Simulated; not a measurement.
**Geometry relaxation of C20H11Cl (part 1 of 4)**

C20H11Cl (slab, 32 atoms in the cell), computed with DFT LDA, scalar-relativistic, plane waves, PAW, PAW set soft_1, no spin polarisation.

The input holds or restrains some coordinates. Forces given for the steps count only the free coordinates. It belongs to a series of runs on one base structure; here: end point A relaxed.

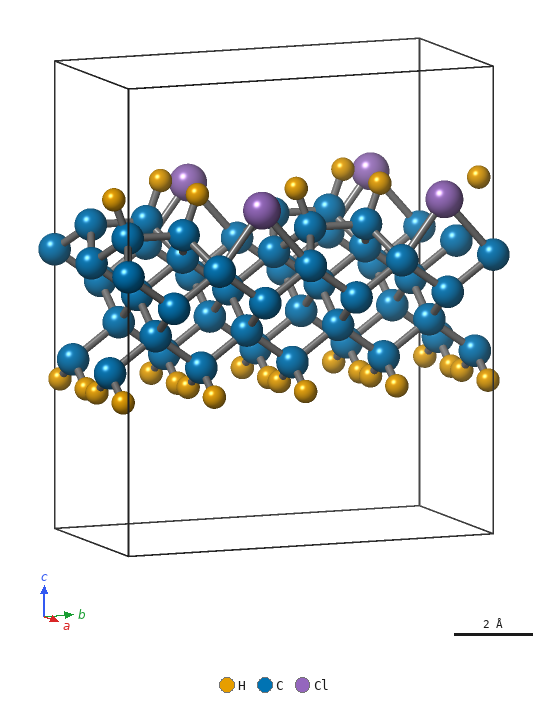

Fig. 1: The starting structure (ball-and-stick view of the 1 × 2 repeat of the cell, with the vacuum cut short, seen slightly off an axis). An atom can appear more than once, as a periodic image.

**Input file**
```yaml
crystal:
  lattice:
    - [5.048742, 0.0, 0.0]
    - [0.0, 5.048742, 0.0]
    - [0.0, 0.0, 16.135561]
  atoms:
    - { symbol: H, position: [0.4277868, 0.0, 0.0619749] }
    - { symbol: H, position: [0.0722132, 0.0, 0.0619749] }
    - { symbol: H, position: [0.9277868, 0.0, 0.0619749] }
    - { symbol: H, position: [0.5722132, 0.0, 0.0619749] }
    - { symbol: H, position: [0.4277868, 0.5, 0.0619749] }
    - { symbol: H, position: [0.0722132, 0.5, 0.0619749] }
    - { symbol: H, position: [0.9277868, 0.5, 0.0619749] }
    - { symbol: H, position: [0.5722132, 0.5, 0.0619749] }
    - { symbol: C, position: [0.25, 0.0, 0.1013104] }
    - { symbol: C, position: [0.75, 0.0, 0.1013104] }
    - { symbol: C, position: [0.25, 0.5, 0.1013104] }
    - { symbol: C, position: [0.75, 0.5, 0.1013104] }
    - { symbol: C, position: [0.25, 0.25, 0.156623] }
    - { symbol: C, position: [0.75, 0.25, 0.156623] }
    - { symbol: C, position: [0.25, 0.75, 0.156623] }
    - { symbol: C, position: [0.75, 0.75, 0.156623] }
    - { symbol: C, position: [0.0, 0.25, 0.2119356] }
    - { symbol: C, position: [0.5, 0.25, 0.2119356] }
    - { symbol: C, position: [0.0, 0.75, 0.2119356] }
    - { symbol: C, position: [0.5, 0.75, 0.2119356] }
    - { symbol: C, position: [0.0, 0.0, 0.2672482] }
    - { symbol: C, position: [0.5, 0.0, 0.2672482] }
    - { symbol: C, position: [0.0, 0.5, 0.2672482] }
    - { symbol: C, position: [0.5, 0.5, 0.2672482] }
    - { symbol: C, position: [0.25, 0.0969069, 0.3163633] }
    - { symbol: C, position: [0.75, 0.0969069, 0.3163633] }
    - { symbol: C, position: [0.25, 0.4030931, 0.3163633] }
    - { symbol: C, position: [0.75, 0.4030931, 0.3163633] }
    - { symbol: H, position: [0.75, 0.0208818, 0.3802509] }
    - { symbol: H, position: [0.25, 0.4791182, 0.3802509] }
    - { symbol: H, position: [0.75, 0.4791182, 0.3802509] }
    - { symbol: Cl, position: [5.22e-05, 0.7318294, 0.3610386] }
basis:
  ecutwfc: 420.0
kpoints:
  mp_grid: { grid: [2, 2, 1] }
hamiltonian:
  xc: lda
  pseudopotentials: { kind: paw, paw: { folder: soft_1 } }
scf:
  occupations: { method: gaussian, width: 0.05 }
  lower_state_search: "off"
relax:
  f_tol: 0.03
  max_steps: 60
  adjacent_minimum: "off"
  constraints: [{ sites: [0, 1, 2, 3, 4, 5, 6, 7, 8, 9, 10, 11, 12, 13, 14, 15] }]
output:
  write_density: true
  write_potential: true
  elf: true
  volumetric_format: npy
```

Command:
```bash
dft run input.yaml --threads 1 --pin off --max-ram 3072MiB --backend cpu --events-out ev --progress --plain --runs-dir out
```

**The program's output**
```
Warning: [file] the record states the generating functional pbe (its physics header spells it `PBE`), which answers neither for hamiltonian.xc's functional nor for the lda family's — results may be inconsistent (PPs are generated against a specific XC)
Warning: [file] the record states the generating functional pbe (its physics header spells it `PBE`), which answers neither for hamiltonian.xc's functional nor for the lda family's — results may be inconsistent (PPs are generated against a specific XC)
Warning: [file] the record states the generating functional pbe (its physics header spells it `PBE`), which answers neither for hamiltonian.xc's functional nor for the lda family's — results may be inconsistent (PPs are generated against a specific XC)
Engine: dft, aarch64-unknown-linux-gnu
Pseudopotentials: kind: paw
Pseudopotential: H, paw, valence charge 1, recommended cutoff 420 eV (normal), [file]
Pseudopotential: C, paw, valence charge 4, recommended cutoff 420 eV (normal), [file]
Pseudopotential: Cl, paw, valence charge 7, recommended cutoff 420 eV (normal), [file]
Functional definition: SPW92
  exchange = slater_x
  correlation = pw_c
Crystal: 32 atoms, lattice volume = 411.292 Å³
Basis set: ecut = 420 eV, 7985 PW (Γ)
Bands: 81, of which v1, the nominal top of the filled ones, is band 49 counted from 1 (48 counted from 0)
Symmetry: 1 space group operations
Space group: P1 (ITA 1), of the structure as read, at distance tolerance 7.4e-5 Å
k-points: 4
Non-local potential: H, projectors of the file, l = 0: 2, l = 1: 1
Non-local potential: C, projectors of the file, l = 0: 2, l = 1: 2, l = 2: 1
Non-local potential: Cl, projectors of the file, l = 0: 2, l = 1: 2, l = 2: 1
PAW form: soft (Blöchl's): semilocal exchange-correlation on the pseudo side does not see the compensation charge
PAW frozen core: C, regenerated for the run's functional, and the local potential with it (the file was generated under x = pbe(κ = 0.804, μ = 0.2195149727645171), c = pbe(β = 0.06672455060314922))
PAW frozen core: Cl, regenerated for the run's functional, and the local potential with it (the file was generated under x = pbe(κ = 0.804, μ = 0.2195149727645171), c = pbe(β = 0.06672455060314922))
PAW one-centre angular grid: H, 110 points (default); XC on 64 Gauss nodes
PAW one-centre angular grid: C, 110 points (default); XC on 64 Gauss nodes
PAW one-centre angular grid: Cl, 110 points (default); XC on 64 Gauss nodes
Initial density: superposition of atomic densities (neutral atoms: chi_scale 0, normalization atom)
Initial wavefunctions: pseudopotential atomic-orbital guess
Functional: x = slater, c = lda
SCF iter   1: F=—  HF=-6066.628144 eV  |F-HF|=—  |Δ(HF+E_count)|=         —  Δρ=9.56e-2  dr2=3.81e1  ethr=3.10e-3  ⟨swp⟩=8.0  Hψ=1824  notcnv=0  defer=82
preconditioner: auto → Resta (q_TF=auto, 2.148 Å⁻¹)  ε∞=2.2  [insulator: Δε(μ)=0.895 eV  Ē_g=16.695 eV  σ=0.050 eV  W_gap=1.00  n_scr=74 (ndim 8)  ℏωp=18.1 eV  f_vac=0.513  D(μ)=0.00/eV (n_scr^D=0)  ε∞_Penn≈2.2  vacuum switching on, ρ_ref=2.0e-2 e/Å³]
SCF iter   2: F=—  HF=-6054.657816 eV  |F-HF|=—  |Δ(HF+E_count)|=    1.20e1  Δρ=4.47e-2  dr2=7.23e0  ethr=3.10e-3  ⟨swp⟩=4.8  Hψ=747  notcnv=0  defer=102
SCF iter   3: F=—  HF=-6053.184493 eV  |F-HF|=—  |Δ(HF+E_count)|=    1.47e0  Δρ=3.25e-2  dr2=7.46e0  ethr=3.10e-3  ⟨swp⟩=3.8  Hψ=628  notcnv=0  defer=98
SCF iter   4: F=—  HF=-6052.223260 eV  |F-HF|=—  |Δ(HF+E_count)|=   9.61e-1  Δρ=1.40e-2  dr2=1.14e0  ethr=3.10e-3  ⟨swp⟩=3.2  Hψ=525  notcnv=0  defer=99
SCF iter   5: F=—  HF=-6052.053922 eV  |F-HF|=—  |Δ(HF+E_count)|=   1.69e-1  Δρ=4.24e-3  dr2=6.39e-2  ethr=1.16e-3  ⟨swp⟩=2.0  Hψ=379  notcnv=0  defer=99
SCF iter   6: F=—  HF=-6052.046567 eV  |F-HF|=—  |Δ(HF+E_count)|=   7.35e-3  Δρ=1.43e-3  dr2=5.60e-3  ethr=6.52e-5  ⟨swp⟩=2.5  Hψ=406  notcnv=0  defer=99
SCF iter   7: F=—  HF=-6052.047355 eV  |F-HF|=—  |Δ(HF+E_count)|=   7.87e-4  Δρ=4.32e-4  dr2=7.72e-4  ethr=5.71e-6  ⟨swp⟩=3.0  Hψ=538  notcnv=0  defer=98
SCF iter   8: F=—  HF=-6052.047348 eV  |F-HF|=—  |Δ(HF+E_count)|=   6.58e-6  Δρ=1.37e-4  dr2=6.24e-5  ethr=7.88e-7  ⟨swp⟩=2.0  Hψ=390  notcnv=0  defer=98
SCF iter   9: F=-6052.047357 eV  HF=-6052.047361 eV  |F-HF|=3.27e-6  |Δ(HF+E_count)|=   1.24e-5  Δρ=3.92e-5  dr2=6.89e-6  ethr=2.30e-8  ⟨swp⟩=13.0  Hψ=2896  notcnv=0
SCF 1 converged in 9 iterations: F = -6052.047357 eV  dr2 = 6.89e-6
  greatest PAW one-centre occupation: 0.933 electrons in one spin orbital (limit 2), on the Cl atom at site 31 (counted from 0), in its partial waves of l = 0
relax step   1: F+E_penalty+E_count = -6052.04735724 eV  Δ(F+E_penalty+E_count) = +0.000e0 eV  max|allowed force component| = 1.051e1 eV/Å  Δτ_max = 0.0000 Å  (9 SCF iters, dr2 threshold 2.25e-5 eV, accepted)
Initial density: handed on by an earlier stage of this run
Initial wavefunctions: those handed on with the density
iter 1 solved again at ethr=4.48e-4 eV; its pass at ethr=3.10e-3 eV (dr2=4.39e-1 eV) is discarded
SCF iter   1: F=—  HF=-6055.571780 eV  |F-HF|=—  |Δ(HF+E_count)|=         —  Δρ=1.13e-2  dr2=4.31e-1  ethr=4.48e-4  ⟨swp⟩=2.0  Hψ=1280  notcnv=0  defer=98
preconditioner: auto → Resta (q_TF=auto, 2.148 Å⁻¹)  ε∞=2.4  [insulator: Δε(μ)=0.461 eV  Ē_g=15.385 eV  σ=0.050 eV  W_gap=1.00  n_scr=74 (ndim 8)  ℏωp=18.1 eV  f_vac=0.544  D(μ)=0.00/eV (n_scr^D=0)  ε∞_Penn≈2.4  vacuum switching on, ρ_ref=1.7e-2 e/Å³]
SCF iter   2: F=—  HF=-6055.481704 eV  |F-HF|=—  |Δ(HF+E_count)|=   9.01e-2  Δρ=5.83e-3  dr2=1.25e-1  ethr=4.40e-4  ⟨swp⟩=3.0  Hψ=395  notcnv=0  defer=98
SCF iter   3: F=—  HF=-6055.462909 eV  |F-HF|=—  |Δ(HF+E_count)|=   1.88e-2  Δρ=2.92e-3  dr2=3.01e-2  ethr=1.28e-4  ⟨swp⟩=2.8  Hψ=418  notcnv=0  defer=98
SCF iter   4: F=—  HF=-6055.458337 eV  |F-HF|=—  |Δ(HF+E_count)|=   4.57e-3  Δρ=1.34e-3  dr2=5.10e-3  ethr=3.08e-5  ⟨swp⟩=3.0  Hψ=406  notcnv=0  defer=95
SCF iter   5: F=—  HF=-6055.457297 eV  |F-HF|=—  |Δ(HF+E_count)|=   1.04e-3  Δρ=3.29e-4  dr2=2.72e-4  ethr=5.21e-6  ⟨swp⟩=2.5  Hψ=432  notcnv=0  defer=95
SCF iter   6: F=-6055.457256 eV  HF=-6055.457262 eV  |F-HF|=6.10e-6  |Δ(HF+E_count)|=   3.46e-5  Δρ=7.46e-5  dr2=1.77e-5  ethr=1.02e-7  ⟨swp⟩=11.8  Hψ=2762  notcnv=0
SCF 2 converged in 6 iterations: F = -6055.457256 eV  dr2 = 1.77e-5
  greatest PAW one-centre occupation: 0.926 electrons in one spin orbital (limit 2), on the Cl atom at site 31 (counted from 0), in its partial waves of l = 0
relax step   2: F+E_penalty+E_count = -6055.45725626 eV  Δ(F+E_penalty+E_count) = -3.410e0 eV  max|allowed force component| = 8.090e0 eV/Å  Δτ_max = 0.1948 Å  (6 SCF iters, dr2 threshold 1.00e-4 eV, accepted)
SCF iter   1: F=—  HF=-6057.552116 eV  |F-HF|=—  |Δ(HF+E_count)|=         —  Δρ=6.85e-3  dr2=1.37e-1  ethr=2.86e-3  ⟨swp⟩=5.2  Hψ=834  notcnv=0  defer=95
preconditioner: auto → Resta (q_TF=auto, 2.148 Å⁻¹)  ε∞=2.4  [insulator: Δε(μ)=0.397 eV  Ē_g=15.408 eV  σ=0.050 eV  W_gap=1.00  n_scr=74 (ndim 8)  ℏωp=18.1 eV  f_vac=0.541  D(μ)=0.00/eV (n_scr^D=0)  ε∞_Penn≈2.4  vacuum switching on, ρ_ref=1.7e-2 e/Å³]
SCF iter   2: F=—  HF=-6057.513955 eV  |F-HF|=—  |Δ(HF+E_count)|=   3.82e-2  Δρ=3.26e-3  dr2=2.69e-2  ethr=1.39e-4  ⟨swp⟩=2.2  Hψ=535  notcnv=0  defer=100
SCF iter   3: F=—  HF=-6057.509526 eV  |F-HF|=—  |Δ(HF+E_count)|=   4.43e-3  Δρ=1.41e-3  dr2=7.90e-3  ethr=2.74e-5  ⟨swp⟩=2.0  Hψ=391  notcnv=0  defer=100
[...]
  greatest PAW one-centre occupation: 0.918 electrons in one spin orbital (limit 2), on the Cl atom at site 31 (counted from 0), in its partial waves of l = 0
relax step   3: F+E_penalty+E_count = -6057.50792569 eV  Δ(F+E_penalty+E_count) = -2.051e0 eV  max|allowed force component| = 5.702e0 eV/Å  Δτ_max = 0.1950 Å  (5 SCF iters, dr2 threshold 1.00e-4 eV, accepted)
preconditioner: auto → Resta (q_TF=auto, 2.148 Å⁻¹)  ε∞=2.4  [insulator: Δε(μ)=0.472 eV  Ē_g=15.443 eV  σ=0.050 eV  W_gap=1.00  n_scr=74 (ndim 8)  ℏωp=18.1 eV  f_vac=0.537  D(μ)=0.00/eV (n_scr^D=0)  ε∞_Penn≈2.4  vacuum switching on, ρ_ref=1.7e-2 e/Å³]
  greatest PAW one-centre occupation: 0.911 electrons in one spin orbital (limit 2), on the Cl atom at site 31 (counted from 0), in its partial waves of l = 0
relax step   4: F+E_penalty+E_count = -6058.81597772 eV  Δ(F+E_penalty+E_count) = -1.308e0 eV  max|allowed force component| = 3.774e0 eV/Å  Δτ_max = 0.1950 Å  (5 SCF iters, dr2 threshold 1.00e-4 eV, accepted)
preconditioner: auto → Resta (q_TF=auto, 2.148 Å⁻¹)  ε∞=2.4  [insulator: Δε(μ)=0.676 eV  Ē_g=15.467 eV  σ=0.050 eV  W_gap=1.00  n_scr=74 (ndim 8)  ℏωp=18.1 eV  f_vac=0.533  D(μ)=0.00/eV (n_scr^D=0)  ε∞_Penn≈2.4  vacuum switching on, ρ_ref=1.7e-2 e/Å³]
  greatest PAW one-centre occupation: 0.907 electrons in one spin orbital (limit 2), on the Cl atom at site 31 (counted from 0), in its partial waves of l = 0
relax step   5: F+E_penalty+E_count = -6059.75801060 eV  Δ(F+E_penalty+E_count) = -9.420e-1 eV  max|allowed force component| = 2.467e0 eV/Å  Δτ_max = 0.1962 Å  (5 SCF iters, dr2 threshold 1.00e-4 eV, accepted)
preconditioner: auto → Resta (q_TF=auto, 2.148 Å⁻¹)  ε∞=2.4  [insulator: Δε(μ)=1.113 eV  Ē_g=15.492 eV  σ=0.050 eV  W_gap=1.00  n_scr=74 (ndim 8)  ℏωp=18.1 eV  f_vac=0.531  D(μ)=0.00/eV (n_scr^D=0)  ε∞_Penn≈2.4  vacuum switching on, ρ_ref=1.7e-2 e/Å³]
  greatest PAW one-centre occupation: 0.904 electrons in one spin orbital (limit 2), on the Cl atom at site 31 (counted from 0), in its partial waves of l = 0
relax step   6: F+E_penalty+E_count = -6060.48772205 eV  Δ(F+E_penalty+E_count) = -7.297e-1 eV  max|allowed force component| = 2.431e0 eV/Å  Δτ_max = 0.2000 Å  (5 SCF iters, dr2 threshold 1.00e-4 eV, accepted)
preconditioner: auto → Resta (q_TF=auto, 2.148 Å⁻¹)  ε∞=2.4  [insulator: Δε(μ)=1.587 eV  Ē_g=15.482 eV  σ=0.050 eV  W_gap=1.00  n_scr=74 (ndim 8)  ℏωp=18.1 eV  f_vac=0.529  D(μ)=0.00/eV (n_scr^D=0)  ε∞_Penn≈2.4  vacuum switching on, ρ_ref=1.7e-2 e/Å³]
  greatest PAW one-centre occupation: 0.901 electrons in one spin orbital (limit 2), on the Cl atom at site 31 (counted from 0), in its partial waves of l = 0
relax step   7: F+E_penalty+E_count = -6061.19434519 eV  Δ(F+E_penalty+E_count) = -7.066e-1 eV  max|allowed force component| = 2.174e0 eV/Å  Δτ_max = 0.1954 Å  (5 SCF iters, dr2 threshold 1.00e-4 eV, accepted)
preconditioner: auto → Resta (q_TF=auto, 2.148 Å⁻¹)  ε∞=2.4  [insulator: Δε(μ)=2.161 eV  Ē_g=15.478 eV  σ=0.050 eV  W_gap=1.00  n_scr=74 (ndim 8)  ℏωp=18.1 eV  f_vac=0.527  D(μ)=0.00/eV (n_scr^D=0)  ε∞_Penn≈2.4  vacuum switching on, ρ_ref=1.7e-2 e/Å³]
  greatest PAW one-centre occupation: 0.899 electrons in one spin orbital (limit 2), on the Cl atom at site 31 (counted from 0), in its partial waves of l = 0
relax step   8: F+E_penalty+E_count = -6061.79097770 eV  Δ(F+E_penalty+E_count) = -5.966e-1 eV  max|allowed force component| = 1.763e0 eV/Å  Δτ_max = 0.1949 Å  (5 SCF iters, dr2 threshold 1.00e-4 eV, accepted)
preconditioner: auto → Resta (q_TF=auto, 2.148 Å⁻¹)  ε∞=2.4  [insulator: Δε(μ)=2.336 eV  Ē_g=15.456 eV  σ=0.050 eV  W_gap=1.00  n_scr=74 (ndim 8)  ℏωp=18.1 eV  f_vac=0.526  D(μ)=0.00/eV (n_scr^D=0)  ε∞_Penn≈2.4  vacuum switching on, ρ_ref=1.7e-2 e/Å³]
  greatest PAW one-centre occupation: 0.898 electrons in one spin orbital (limit 2), on the Cl atom at site 31 (counted from 0), in its partial waves of l = 0
relax step   9: F+E_penalty+E_count = -6062.20357476 eV  Δ(F+E_penalty+E_count) = -4.126e-1 eV  max|allowed force component| = 1.291e0 eV/Å  Δτ_max = 0.2000 Å  (5 SCF iters, dr2 threshold 1.00e-4 eV, accepted)
preconditioner: auto → Resta (q_TF=auto, 2.148 Å⁻¹)  ε∞=2.4  [insulator: Δε(μ)=2.327 eV  Ē_g=15.457 eV  σ=0.050 eV  W_gap=1.00  n_scr=74 (ndim 8)  ℏωp=18.1 eV  f_vac=0.524  D(μ)=0.00/eV (n_scr^D=0)  ε∞_Penn≈2.4  vacuum switching on, ρ_ref=1.7e-2 e/Å³]
  greatest PAW one-centre occupation: 0.897 electrons in one spin orbital (limit 2), on the Cl atom at site 31 (counted from 0), in its partial waves of l = 0
relax step  10: F+E_penalty+E_count = -6062.51225606 eV  Δ(F+E_penalty+E_count) = -3.087e-1 eV  max|allowed force component| = 7.610e-1 eV/Å  Δτ_max = 0.2000 Å  (5 SCF iters, dr2 threshold 1.00e-4 eV, accepted)
preconditioner: auto → Resta (q_TF=auto, 2.148 Å⁻¹)  ε∞=2.4  [insulator: Δε(μ)=2.314 eV  Ē_g=15.451 eV  σ=0.050 eV  W_gap=1.00  n_scr=74 (ndim 8)  ℏωp=18.1 eV  f_vac=0.522  D(μ)=0.00/eV (n_scr^D=0)  ε∞_Penn≈2.4  vacuum switching on, ρ_ref=1.7e-2 e/Å³]
  greatest PAW one-centre occupation: 0.896 electrons in one spin orbital (limit 2), on the Cl atom at site 31 (counted from 0), in its partial waves of l = 0
relax step  11: F+E_penalty+E_count = -6062.67058904 eV  Δ(F+E_penalty+E_count) = -1.583e-1 eV  max|allowed force component| = 2.545e-1 eV/Å  Δτ_max = 0.1982 Å  (5 SCF iters, dr2 threshold 1.00e-4 eV, accepted)
preconditioner: auto → Resta (q_TF=auto, 2.148 Å⁻¹)  ε∞=2.4  [insulator: Δε(μ)=2.302 eV  Ē_g=15.423 eV  σ=0.050 eV  W_gap=1.00  n_scr=74 (ndim 8)  ℏωp=18.1 eV  f_vac=0.520  D(μ)=0.00/eV (n_scr^D=0)  ε∞_Penn≈2.4  vacuum switching on, ρ_ref=1.7e-2 e/Å³]
relax step  12: F+E_penalty+E_count = -6062.69536720 eV  Δ(F+E_penalty+E_count) = -2.478e-2 eV  max|allowed force component| = 3.362e-1 eV/Å  Δτ_max = 0.1460 Å  (5 SCF iters, dr2 threshold 7.25e-6 eV, accepted)
preconditioner: auto → Resta (q_TF=auto, 2.148 Å⁻¹)  ε∞=2.4  [insulator: Δε(μ)=2.321 eV  Ē_g=15.451 eV  σ=0.050 eV  W_gap=1.00  n_scr=74 (ndim 8)  ℏωp=18.1 eV  f_vac=0.520  D(μ)=0.00/eV (n_scr^D=0)  ε∞_Penn≈2.4  vacuum switching on, ρ_ref=1.7e-2 e/Å³]
relax step  13: F+E_penalty+E_count = -6062.70104665 eV  Δ(F+E_penalty+E_count) = -5.679e-3 eV  max|allowed force component| = 5.171e-2 eV/Å  Δτ_max = 0.0215 Å  (4 SCF iters, dr2 threshold 1.26e-5 eV, accepted)
preconditioner: auto → Resta (q_TF=auto, 2.148 Å⁻¹)  ε∞=2.4  [insulator: Δε(μ)=2.312 eV  Ē_g=15.443 eV  σ=0.050 eV  W_gap=1.00  n_scr=74 (ndim 8)  ℏωp=18.1 eV  f_vac=0.520  D(μ)=0.00/eV (n_scr^D=0)  ε∞_Penn≈2.4  vacuum switching on, ρ_ref=1.7e-2 e/Å³]
relax step  14: F+E_penalty+E_count = -6062.70129902 eV  Δ(F+E_penalty+E_count) = -2.524e-4 eV  max|allowed force component| = 1.509e-2 eV/Å  Δτ_max = 0.0059 Å  (5 SCF iters, accepted)
```

The LDA relaxation behind this (32 atoms in its input) needed 76 s of wall time on one thread of Arm Neoverse V2, with a peak memory of 0.54 GiB. The host was shared, and the program was a development build.
